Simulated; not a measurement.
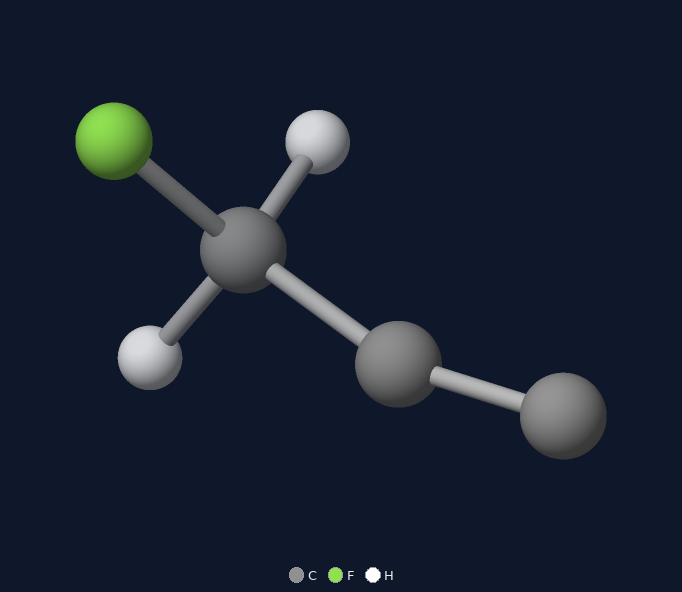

A ball-and-stick model of a molecule.

The species is neutral and a spin doublet. The geometry was computed by an optimisation with PBE0-D4/def2-TZVP. No frequency run is at hand to confirm it as a minimum.

**Which formula does it have?**

C3H2F, 6 atoms: 3 carbon, 2 hydrogen and 1 fluorine.

**How many bonds of each kind are drawn?**

2 C–C, 2 C–H, 1 C–F. Sticks follow a distance rule.

The PBE0-D4/def2-TZVP run behind this (6 atoms in its input) took 34 s (wall time) on 2 threads of Arm Neoverse V2. The host was shared, and the program was a development build.
